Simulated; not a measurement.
# CH6F2OSi2: what the fields show

```yaml
atoms:
  - { symbol: Si, position_ang: [-0.0090, -0.0133, -0.2060] }
  - { symbol: O, position_ang: [-0.3034, -0.3018, 1.4150] }
  - { symbol: Si, position_ang: [-1.3735, -0.4749, 2.7624] }
  - { symbol: H, position_ang: [-2.6058, -1.2570, 2.3607] }
  - { symbol: H, position_ang: [-0.6109, -1.2162, 3.8343] }
  - { symbol: H, position_ang: [-1.7748, 0.8951, 3.2633] }
  - { symbol: C, position_ang: [1.8278, 0.0309, -0.5619] }
  - { symbol: H, position_ang: [2.2846, -0.9305, -0.2802] }
  - { symbol: H, position_ang: [2.0151, 0.2149, -1.6306] }
  - { symbol: H, position_ang: [2.3032, 0.8308, 0.0265] }
  - { symbol: F, position_ang: [-0.7643, 1.4372, -0.6664] }
  - { symbol: F, position_ang: [-0.7882, -1.1960, -1.1440] }
```

Computed with RKS PBE-D4/6-31G.

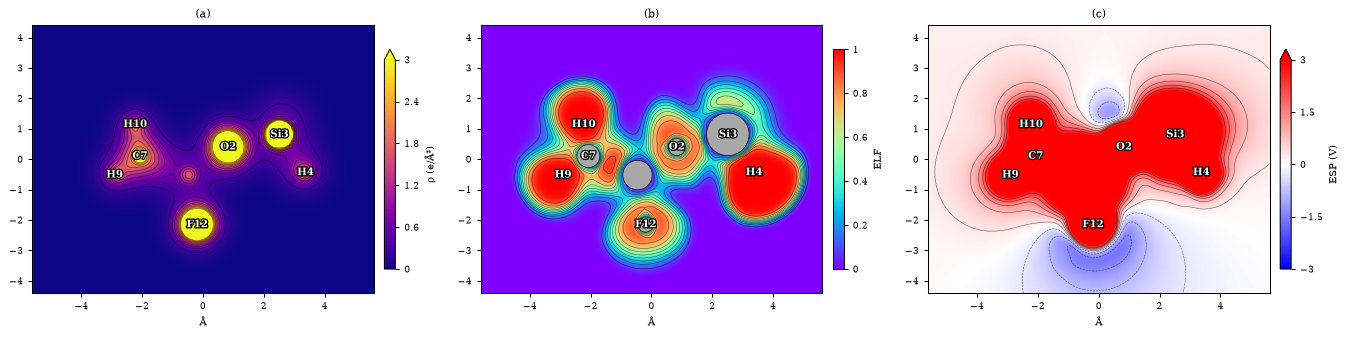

Figure 1. (a) total electron density; (b) ELF; (c) electrostatic potential on the plane of atoms O2, Si3 and H4. Grey discs cover the atomic cores in the ELF map.

Interpret the plot.

Answer.
- The plane passes through O, Si, H, C and F nuclei.
- C–H (1.10 Å): ρ is about 1.8 e/Å³ halfway; the ELF climbs to about 1 towards the hydrogen, as it does in any bond to H; an ordinary covalent bond to hydrogen.
- Si–O (1.73 Å): the density is about 0.78 e/Å³ at the midpoint; the ELF peaks at about 0.85 between the atoms (a polar covalent bond).
- Si–H (1.51 Å): ρ is about 0.67 e/Å³ halfway; the ELF climbs to about 1 towards the hydrogen.
- The ELF also peaks beside F12 and O2, away from the bonds: lone-pair regions.
- In this plane, outside the dense part of the molecule, the potential is most negative (−1.6 V) near F12.

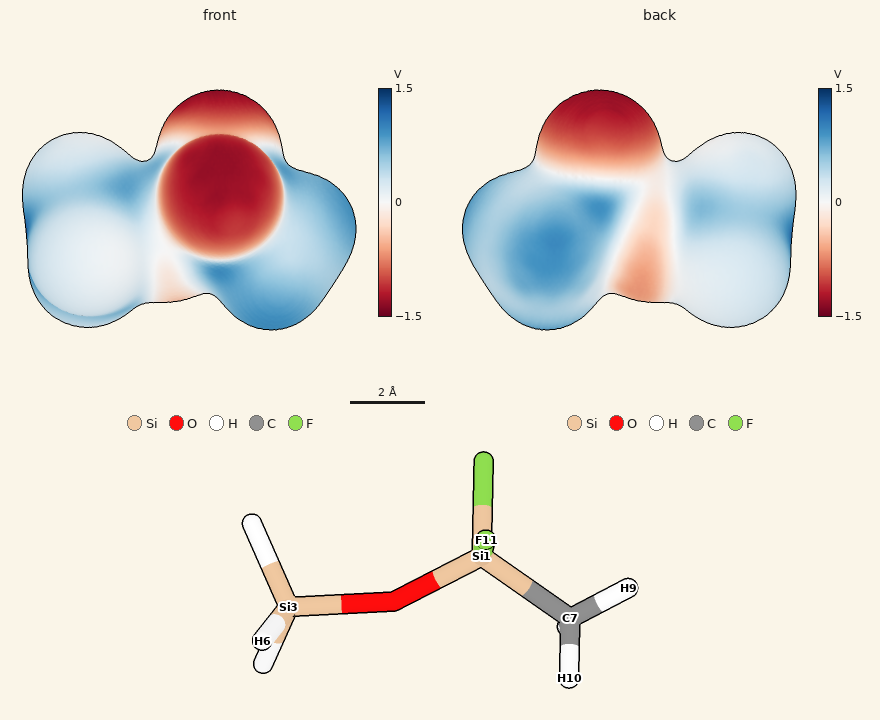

Figure 2. The molecular electrostatic potential painted on the density surface at 0.001 e/bohr³, seen from the front and from behind; the colour scale runs from red (negative) to blue (positive). The bare structure is drawn below in the same view.

Which sites attract a positive test charge, and which a negative one?

Answer. A positive charge is drawn to the negative regions and a negative charge to the positive ones. The most negative region (about −1.3 V, or −30 kcal/mol for a unit charge) lies over F11 and F12, the most positive (about +1.2 V, or +28 kcal/mol for a unit charge) over Si3.

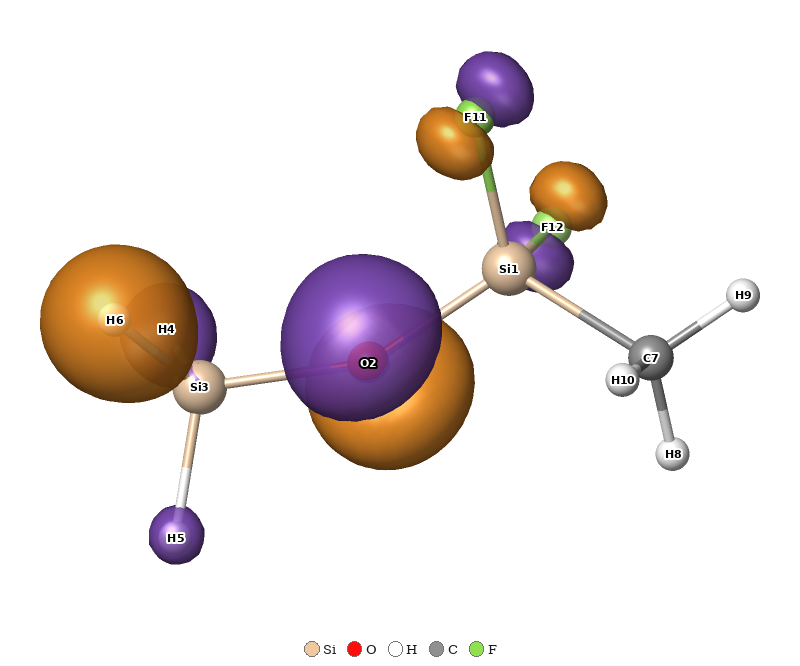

Figure 3. One frontier orbital at ±0.15 Å⁻³ᐟ² (orange and purple are the two phases), seen at a tilt.

Which orbital is it: HOMO or LUMO?

Answer. The HOMO, at −7.52 eV. It lies mainly on O2 (about 55 %), Si3 (about 15 %) and H6 (about 10 %).

The PBE-D4/6-31G relaxation behind this (12 atoms in its input) needed 40 s of wall time on one thread of AMD EPYC 7R43 (Zen 3), with a peak memory of 0.19 GiB. Launch command: `dft run input.yaml --threads 1 --pin off --max-ram 2048MiB --backend cpu --events-out ev --progress --plain --runs-dir out`. The host was shared with other jobs. The program was a development build.
